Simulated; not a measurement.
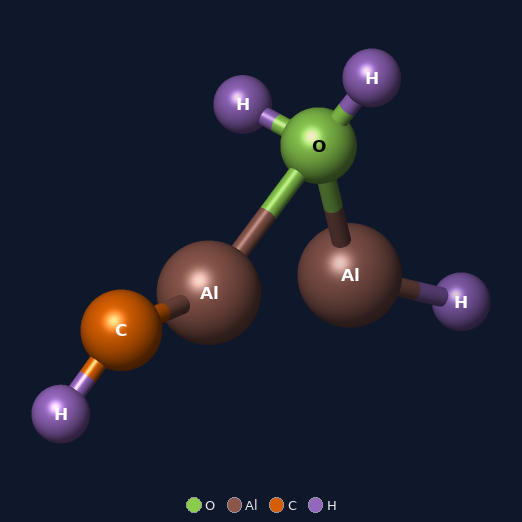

Starting geometry of the run.

The calculation was set up as follows.

```yaml
crystal:
  periodic: [false, false, false]
  atoms:
    - {symbol: O, position_ang: [0.976164, -0.053490, 0.505946]}
    - {symbol: Al, position_ang: [-0.601058, 0.506461, -0.499012]}
    - {symbol: C, position_ang: [-1.153193, 1.979652, -1.129531]}
    - {symbol: Al, position_ang: [-0.179931, -1.641745, 0.565376]}
    - {symbol: H, position_ang: [-2.026116, 2.077925, -1.722782]}
    - {symbol: H, position_ang: [1.630343, 0.324398, 1.114345]}
    - {symbol: H, position_ang: [1.422142, -0.264090, -0.329309]}
    - {symbol: H, position_ang: [-0.305463, -2.933430, 1.492195]}
basis:
  gaussian: {orbitals: def2-SVP}
hamiltonian: {xc: pbe, dispersion: d4}
relax: {f_tol: 0.03, max_steps: 250}
```

Command:

```sh
dft run in.yaml --threads 2 --pin off --events-out ev --progress --plain --max-ram 4352MiB
```

Output (its end):

```
919 factors; their error is unknown
mean field -16323.44317021 eV, -599.8754720781 hartree, gradient 1.4e-5 eV, S^2 0.000000; 1 other end points of the search recorded, 0 dependent functions left out
the calculation of the forces begins
reference -16323.44321004 eV, -599.8754735419 hartree; 22, 22 occupied and 62, 62 virtual orbitals, 919 factors
Total energy: -16323.61552097 eV, -599.8818058517 hartree
Atom 0 at     1.520526     0.199402     0.682071 Å, force    -0.008193    -0.001735     0.000506 eV/Å
Atom 1 at    -2.934156    -0.287322    -1.559272 Å, force     0.002661     0.001499     0.002041 eV/Å
Atom 2 at    -1.188735     0.285848    -0.980828 Å, force    -0.005338     0.003053    -0.015820 eV/Å
Atom 3 at    -0.199016    -0.725729     0.174262 Å, force     0.020493     0.004093     0.012703 eV/Å
Atom 4 at    -0.766177     1.233555    -1.387808 Å, force    -0.003995    -0.002471     0.006010 eV/Å
Atom 5 at     1.890261     0.178740     1.589896 Å, force    -0.002712    -0.001284    -0.006020 eV/Å
Atom 6 at     1.507953     1.133619     0.382481 Å, force    -0.000823    -0.005780     0.001685 eV/Å
Atom 7 at    -0.067768    -2.022433     1.096427 Å, force    -0.002094     0.002626    -0.001105 eV/Å
Dipole moment:     1.451886     0.473248     0.833818 e Å
```

Timing: the run behind this (8 atoms in its input) needed 56 s of wall time on 2 threads of Arm Neoverse V2. The host was shared with other jobs. The program was a development build.
